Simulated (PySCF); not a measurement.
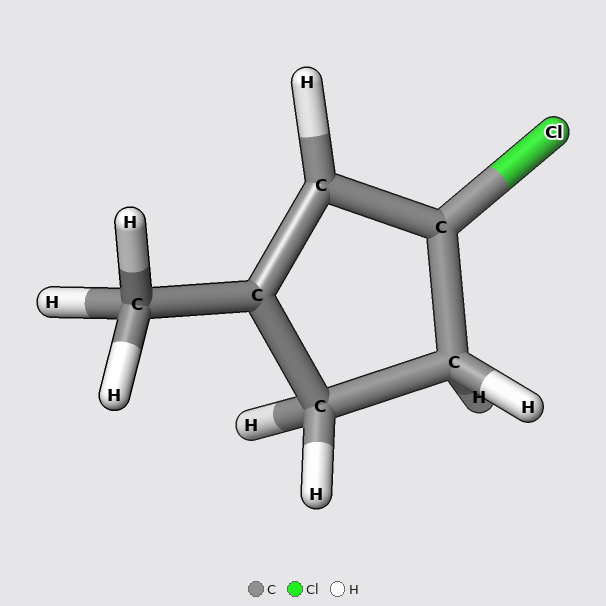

Charge +1, singlet. Geometry: a frame of a GFN2-xTB molecular-dynamics simulation, not a minimum. Level of theory: PBE0/pcSseg-1, gas phase (PySCF 2.14.0).

Estimate the HOMO–LUMO gap.

5.12 eV.

Estimate the HOMO energy (Kohn–Sham orbital).

−13.19 eV.

Cost: the PBE0/pcSseg-1 NMR shielding run behind this (15 atoms in its input) took 73 s on one thread (processor not recorded).
